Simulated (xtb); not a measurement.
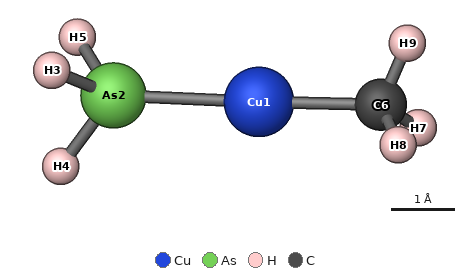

Figure 1. The starting structure (ball-and-stick view, seen at a tilt; atoms are numbered from 1 in the order of the input). Sticks mark near contacts. Bond lengths as drawn: As–Cu 2.36 Å, As–H 1.48 Å, C–Cu 1.98 Å and C–H 1.09 Å.

# Geometry relaxation, with input and output: CH$_{6}$AsCu (part 1 of 3)

- system: CH$_{6}$AsCu (Cu(AsH3)Me), SMILES [CH3][Cu]<-[AsH3]
- method: GFN1-xTB (xtb 6.7.1)

The geometry comes from this level: GFN2-xTB.

The input (mol.xyz):
```
9

Cu    -0.01439    -0.02623    -0.29659
As    -0.02249    -0.04767     2.06421
H      1.22209    -0.14378     2.86423
H     -0.72781    -1.03811     2.91307
H     -0.52541     1.09787     2.85961
C      0.01216     0.02965    -2.27247
H     -0.98317     0.04418    -2.72534
H      0.51884    -0.82514    -2.72921
H      0.52019     0.90924    -2.67750
```

Run as:
```bash
xtb --ohess vtight --gfn1 -- mol.xyz > out.txt
```

Output:
```
* xtb version 6.7.1
   ID    Z sym.   atoms
    1   29 Cu     1
    2   33 As     2
    3    1 H      3-5, 7-9
    4    6 C      6

           -------------------------------------------------
          |                Calculation Setup                |
           -------------------------------------------------

          program call               : xtb --ohess vtight --gfn1 -- mol.xyz
          coordinate file            : mol.xyz
          omp threads                :                     1

########################################################################
[WARNING] Please study the warnings concerning your input carefully
-1- prog_main_parseArguments: The use of '--gfn1' is discouraged, please use '--gfn 1' next time
########################################################################

           -------------------------------------------------
          |                 G F N 1 - x T B                 |
           -------------------------------------------------

      * Hamiltonian:
        H0-scaling (s, p, d)           1.850000    2.250000    2.000000
        zeta-weighting                 0.000000
      * Dispersion:
        s8                             2.400000
        a1                             0.630000
        a2                             5.000000
        s9                             0.000000
      * Repulsion:
        kExp                           1.500000
        rExp                           1.000000
      * Coulomb:
        alpha                          2.000000
        third order                    atomic
        anisotropic                    false
      * Halogen bond correction:
        rad-scale                      1.300000
        damping                        0.440000

          ...................................................
          :                      SETUP                      :
          :.................................................:
          :  # basis functions                  36          :
          :  # atomic orbitals                  34          :
          :  # shells                           20          :
          :  # electrons                        26          :
          :  # halogen bonds                     0          :
          :  max. iterations                   250          :
          :  Hamiltonian                  GFN1-xTB          :
          :  restarted?                      false          :
          :  GBSA solvation                  false          :
          :  PC potential                    false          :
          :  electronic temp.          300.0000000     K    :
          :  accuracy                    1.0000000          :
          :  -> integral cutoff          0.2500000E+02      :
          :  -> integral neglect         0.1000000E-07      :
          :  -> SCF convergence          0.1000000E-05 Eh   :
          :  -> wf. convergence          0.2000000E-04 e    :
          :  Broyden damping             0.4000000          :
          :  net charge                          0          :
          :  unpaired electrons                  0          :
          ...................................................

 iter      E             dE          RMSdq      gap      omega  full diag
   1    -12.0057245 -0.120057E+02  0.839E+00    5.12       0.0  T
   2    -12.0078438 -0.211929E-02  0.591E+00    1.42       1.0  T
   3    -12.0740797 -0.662359E-01  0.424E+00    4.66       1.0  T
   4    -12.2517698 -0.177690E+00  0.442E-01    3.31       1.0  T
   5    -12.2550047 -0.323493E-02  0.128E-01    3.10       1.0  T
   6    -12.2549929  0.118486E-04  0.542E-02    3.09       1.0  T
   7    -12.2550308 -0.379346E-04  0.849E-03    3.07       3.9  T
   8    -12.2550317 -0.895184E-06  0.716E-04    3.07      46.6  T
   9    -12.2550317 -0.961984E-08  0.743E-05    3.07     448.8  T
  10    -12.2550317 -0.630038E-10  0.441E-05    3.07     756.0  T

   *** convergence criteria satisfied after 10 iterations ***

         #    Occupation            Energy/Eh            Energy/eV
      -------------------------------------------------------------
         1        2.0000           -0.7768833             -21.1401
       ...           ...                  ...                  ...
         7        2.0000           -0.4626249             -12.5887
         8        2.0000           -0.4192048             -11.4071
         9        2.0000           -0.4109040             -11.1813
        10        2.0000           -0.4108988             -11.1811
        11        2.0000           -0.4100110             -11.1570
        12        2.0000           -0.4100025             -11.1567
        13        2.0000           -0.3754161             -10.2156 (HOMO)
        14                         -0.2625405              -7.1441 (LUMO)
        15                         -0.2620168              -7.1298
        16                         -0.1711089              -4.6561
        17                         -0.1636149              -4.4522
        18                         -0.1596510              -4.3443
       ...                                ...                  ...
        34                          1.1997755              32.6476
      -------------------------------------------------------------
                  HL-Gap            0.1128757 Eh            3.0715 eV
             Fermi-level           -0.3189783 Eh           -8.6798 eV

 SCC (total)                   0 d,  0 h,  0 min,  0.006 sec
 SCC setup                      ...        0 min,  0.000 sec (  1.448%)
 Dispersion                     ...        0 min,  0.000 sec (  0.430%)
 classical contributions        ...        0 min,  0.000 sec (  0.196%)
 integral evaluation            ...        0 min,  0.002 sec ( 25.614%)
 iterations                     ...        0 min,  0.002 sec ( 28.398%)
 molecular gradient             ...        0 min,  0.003 sec ( 42.624%)
 printout                       ...        0 min,  0.000 sec (  1.176%)

         :::::::::::::::::::::::::::::::::::::::::::::::::::::
         ::                     SUMMARY                     ::
         :::::::::::::::::::::::::::::::::::::::::::::::::::::
         :: total energy             -12.183414318051 Eh    ::
         :: gradient norm              0.019699119729 Eh/a0 ::
         :: HOMO-LUMO gap              3.071503770699 eV    ::
         ::.................................................::
         :: SCC energy               -12.255031736530 Eh    ::
         :: -> electrostatic           0.015058768735 Eh    ::
         :: repulsion energy           0.073990291310 Eh    ::
         :: dispersion energy         -0.002372872830 Eh    ::
         :: halogen bond corr.         0.000000000000 Eh    ::
         :: add. restraining           0.000000000000 Eh    ::
         :: total charge              -0.000000000000 e     ::
         :::::::::::::::::::::::::::::::::::::::::::::::::::::

      -----------------------------------------------------------
     |                   =====================                   |
     |                        A N C O P T                        |
     |                   =====================                   |
     |               Approximate Normal Coordinate               |
     |                Rational Function Optimizer                |
      -----------------------------------------------------------
      -----------------------------------------------------------
     |                   =====================                   |
     |                        A N C O P T                        |
     |                   =====================                   |
     |               Approximate Normal Coordinate               |
     |                Rational Function Optimizer                |
      -----------------------------------------------------------

          ...................................................
          :                      SETUP                      :
          :.................................................:
          :   optimization level         verytight          :
          :   max. optcycles                   200          :
          :   ANC micro-cycles                  20          :
          :   degrees of freedom                21          :
          :.................................................:
          :   RF solver                   davidson          :
          :   write xtbopt.log                true          :
          :   linear?                        false          :
          :   energy convergence         0.1000000E-06 Eh   :
          :   grad. convergence          0.2000000E-03 Eh/α :
          :   maxmium RF displ.          1.0000000          :
          :   Hlow (freq-cutoff)         0.1000000E-01      :
          :   Hmax (freq-cutoff)         5.0000000          :
          :   S6 in model hess.         20.0000000          :
          ...................................................

generating ANC from exact Hessian ...
Using Lindh-Hessian (1995)
 Shifting diagonal of input Hessian by    1.0637823238633482E-002
 Lowest  eigenvalues of input Hessian
    0.010000    0.010124    0.000000    0.000000    0.000000    0.000000
    0.000000    0.000000    0.011734    0.012824    0.013478    0.020254
    0.024953    0.025016    0.044518    0.045071    0.046849    0.117345
 Highest eigenvalues
    0.476871    0.477288    0.478618    0.857514    1.024085    1.024232

........................................................................
.............................. CYCLE    1 ..............................
........................................................................

 iter      E             dE          RMSdq      gap      omega  full diag
   1    -12.2550317 -0.122550E+02  0.431E-06    3.07       0.0  T
   2    -12.2550317 -0.479616E-13  0.303E-06    3.07   10993.0  T
   3    -12.2550317  0.888178E-13  0.210E-06    3.07   15910.8  T
     SCC iter.                  ...        0 min,  0.001 sec
     gradient                   ...        0 min,  0.003 sec
 * total energy  :   -12.1834143 Eh     change       -0.4188472E-10 Eh
   gradient norm :     0.0196989 Eh/α   predicted     0.0000000E+00 (-100.00%)
   displ. norm   :     0.1914986 α      lambda       -0.1857845E-02
   maximum displ.:     0.1749442 α      in ANC's #6, #14, #15, ...

........................................................................
.............................. CYCLE    2 ..............................
........................................................................

 iter      E             dE          RMSdq      gap      omega  full diag
   1    -12.2575254 -0.122575E+02  0.100E-01    3.19       0.0  T
   2    -12.2575520 -0.266367E-04  0.442E-02    3.15       1.0  T
   3    -12.2575534 -0.133052E-05  0.181E-02    3.13       1.8  T
   4    -12.2575510  0.235160E-05  0.144E-02    3.14       2.3  T
   5    -12.2575546 -0.354605E-05  0.161E-03    3.14      20.7  T
   6    -12.2575546 -0.433917E-08  0.288E-04    3.14     115.7  T
   7    -12.2575546 -0.651225E-09  0.293E-05    3.14    1139.2  T
   8    -12.2575546 -0.115126E-10  0.465E-07    3.14   71723.8  T
     SCC iter.                  ...        0 min,  0.001 sec
     gradient                   ...        0 min,  0.003 sec
 * total energy  :   -12.1843615 Eh     change       -0.9471405E-03 Eh
   gradient norm :     0.0071878 Eh/α   predicted    -0.9629865E-03 (   1.67%)
   displ. norm   :     0.0875619 α      lambda       -0.4930388E-03
   maximum displ.:     0.0781402 α      in ANC's #11, #14, #15, ...

........................................................................
.............................. CYCLE    3 ..............................
........................................................................

 iter      E             dE          RMSdq      gap      omega  full diag
   1    -12.2599891 -0.122600E+02  0.273E-02    3.14       0.0  T
   2    -12.2599895 -0.427605E-06  0.173E-02    3.13       1.9  T
   3    -12.2599875  0.199801E-05  0.113E-02    3.14       3.0  T
   4    -12.2599898 -0.229515E-05  0.145E-03    3.13      23.0  T
   5    -12.2599898 -0.101038E-07  0.189E-04    3.13     176.7  T
   6    -12.2599898 -0.882885E-10  0.340E-05    3.13     981.1  T
     SCC iter.                  ...        0 min,  0.001 sec
     gradient                   ...        0 min,  0.003 sec
 * total energy  :   -12.1844693 Eh     change       -0.1078681E-03 Eh
   gradient norm :     0.0042675 Eh/α   predicted    -0.2484082E-03 ( 130.29%)
   displ. norm   :     0.0374429 α      lambda       -0.1286097E-03
   maximum displ.:     0.0286282 α      in ANC's #11, #14, #6, ...

........................................................................
.............................. CYCLE    4 ..............................
........................................................................
```

Run time: the xtb run behind this (9 atoms in its input) took 0.36 s on one thread of Intel Xeon Platinum 8488C (Sapphire Rapids). The host was shared with other jobs.
